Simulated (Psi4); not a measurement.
# CH5BeN (BeMe(NH2)): MP2/def2-TZVPP (density fitting, density fitting for correlation, sweep point 4)

What is the vertical ionisation energy of CH5BeN (BeMe(NH2)) at MP2/def2-TZVPP (density fitting, density fitting for correlation, sweep point 4)? 

The results are computed with Psi4 1.11.

## Step 1: The molecule

The species is CH5BeN (8 atoms), meant as a singlet with charge 0. SMILES: `[CH3][Be][NH2]`. Geometry: a GFN2-xTB relaxation, a rough one for these elements and not checked as a minimum.

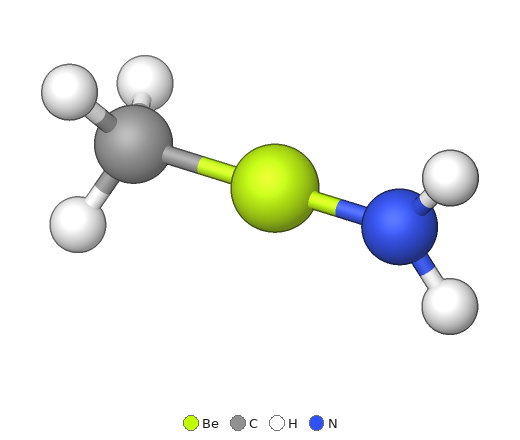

The structure, seen from a chosen angle (beryllium green, carbon grey, hydrogen white, nitrogen blue).

## Step 2: A single-point energy at MP2/def2-TZVPP (density fitting, density fitting for correlation, sweep point 4)

File input.inp:

```
memory 1.6 GB

molecule mol {
  Be     0.02004999    -0.01713982    -0.58596628
  C     -0.00289128    -0.03303241     2.67965054
  H      0.14435618     1.83532091     3.52745727
  H      1.52640738    -1.11971942     3.52409356
  H     -1.71982085    -0.84085254     3.47728504
  N      0.01188638     0.03860710    -3.43956611
  H      1.52497119     0.05969645    -4.59401870
  H     -1.50497789     0.07711972    -4.58893533
  units au
  symmetry c1
}

set {
  basis def2-TZVPP
  puream true
  scf_type df
  num_frozen_docc 2
}

E, wfn = energy('mp2', return_wfn=True)
```

The run is started by

```
psi4 input.inp input.out -n 1
```

input.out, shortened:

```text
[...]
  Running in c1 symmetry.
[...]
  Nuclear repulsion =   51.148315428212833
[...]
  Multiplicity = 1
[...]
  Nalpha       = 11
  Nbeta        = 11
[...]
    Number of basis functions: 151
[...]
   @DF-RHF iter   1:  -109.73116606695422   -9.33449e-01   4.50474e-03 ADIIS/DIIS
[...]
   @DF-RHF iter  11:  -109.94949982074729   -3.45324e-12   1.82910e-09 DIIS
[...]
    Orbital Energies [Eh]
    ---------------------
    Doubly Occupied:
       1A    -15.511986     2A    -11.172329     3A     -4.635868
       4A     -1.098372     5A     -0.902341     6A     -0.618830
       7A     -0.572700     8A     -0.518117     9A     -0.517338
      10A     -0.426618    11A     -0.389732
[...]
  @DF-RHF Final Energy:  -109.94949982074729
   => Energetics <=
    Nuclear Repulsion Energy =             51.1483154282128325
    One-Electron Energy =                -249.4671684206303155
    Two-Electron Energy =                  88.3693531716701841
    Total Energy =                       -109.9494998207472918
[...]
 Multipole Moments:
 ------------------------------------------------------------------------------------
     Multipole            Electronic (a.u.)      Nuclear  (a.u.)        Total (a.u.)
 ------------------------------------------------------------------------------------
 L = 1.  Multiply by 2.5417464519 to convert [e a0] to [Debye]
 Dipole X            :          0.0439636           -0.0385299            0.0054337
 Dipole Y            :         -0.0154576            0.0142825           -0.0011751
 Dipole Z            :         -2.3715850            1.9512852           -0.4202998
 Magnitude           :                                                    0.4203366
[...]
```

It took 4.8 s on 1 thread of AMD EPYC 7R43 (Zen 3), shared host; peak memory 0.25 GiB.

## Step 3: The doublet cation

File ch5ben.in:

```
memory 1600 MB

molecule geom {
  1 2
  Be     0.02004999    -0.01713982    -0.58596628
  C     -0.00289128    -0.03303241     2.67965054
  H      0.14435618     1.83532091     3.52745727
  H      1.52640738    -1.11971942     3.52409356
  H     -1.71982085    -0.84085254     3.47728504
  N      0.01188638     0.03860710    -3.43956611
  H      1.52497119     0.05969645    -4.59401870
  H     -1.50497789     0.07711972    -4.58893533
  units au
  symmetry c1
}

set basis def2-TZVPP
set reference uhf
set puream true
set scf_type df
set num_frozen_docc 2
set maxiter 100

energy('mp2')
```

The run is started by

```
psi4 -i ch5ben.in -o ch5ben.out -n 1
```

ch5ben.out, shortened:

```text
[...]
  Running in c1 symmetry.
[...]
  Nuclear repulsion =   51.148315428212833
[...]
  Multiplicity = 2
[...]
  Nalpha       = 11
  Nbeta        = 10
[...]
    Number of basis functions: 151
[...]
   @DF-UHF iter   1:  -109.50973773243422   -7.12021e-01   3.15771e-03 DIIS/ADIIS
[...]
   @DF-UHF iter  14:  -109.64474041869110   -2.53237e-11   7.47074e-09 DIIS
[...]
   @S^2 Observed:                7.582502714E-01
[...]
    Orbital Energies [Eh]
    ---------------------
    Alpha Occupied:
       1A    -15.938071     2A    -11.344556     3A     -4.909832
       4A     -1.533805     5A     -1.068852     6A     -1.004496
       7A     -0.966622     8A     -0.880845     9A     -0.681358
      10A     -0.680823    11A     -0.610537
    Alpha Virtual:
      12A     -0.126836    13A     -0.091015    14A     -0.074397
      15A     -0.036565    16A     -0.029967    17A      0.035940
      18A      0.041648    19A      0.071371    20A      0.086982
      21A      0.145556    22A      0.157223    23A      0.180996
      24A      0.189063    25A      0.222043    26A      0.225258
[...]
  @DF-UHF Final Energy:  -109.64474041869110
   => Energetics <=
    Nuclear Repulsion Energy =             51.1483154282128325
    One-Electron Energy =                -243.4429018880750277
    Two-Electron Energy =                  82.6498460411710880
    Total Energy =                       -109.6447404186911001
  UHF NO Occupations:
  HONO-2 :    9  A 1.9991963
  HONO-1 :   10  A 1.9971568
[...]
 Multipole Moments:
 ------------------------------------------------------------------------------------
     Multipole            Electronic (a.u.)      Nuclear  (a.u.)        Total (a.u.)
 ------------------------------------------------------------------------------------
 L = 1.  Multiply by 2.5417464519 to convert [e a0] to [Debye]
 Dipole X            :          0.0471480           -0.0385299            0.0086181
 Dipole Y            :          0.0108691            0.0142825            0.0251515
 Dipole Z            :         -4.5740242            1.9512852           -2.6227390
 Magnitude           :                                                    2.6228738
[...]
```

Run time: 6 s. Hardware: 1 thread of AMD EPYC 7R43 (Zen 3), shared host; peak memory 0.25 GiB.

## Step 4: What came out

Level: MP2/def2-TZVPP (density fitting, density fitting for correlation, sweep point 4), 2 core orbitals frozen.

| quantity | value |
| --- | --- |
| singlet CH5BeN: total energy | -110.42189 Eh |
| singlet CH5BeN: HOMO energy (Hartree–Fock orbitals) | -10.61 eV |
| singlet CH5BeN: LUMO energy (Hartree–Fock orbitals) | 1.48 eV |
| singlet CH5BeN: HOMO–LUMO gap (Hartree–Fock orbitals) | 12.09 eV |
| singlet CH5BeN: correlation energy (2 core orbitals frozen) | -472.4 mEh |
| doublet cation: total energy | -110.05646 Eh |
| doublet cation: HOMO energy (Hartree–Fock orbitals) (highest over α and β) | -16.61 eV |
| doublet cation: LUMO energy (Hartree–Fock orbitals) (lowest over α and β) | -6.70 eV |
| doublet cation: correlation energy (2 core orbitals frozen) | -411.7 mEh |
| doublet cation: ⟨S²⟩ of the reference determinant | 0.758 |
| vertical ionisation energy (to the doublet cation) | 9.944 eV |

In words: Removing an electron at fixed nuclei costs 9.94 eV (959 kJ/mol).
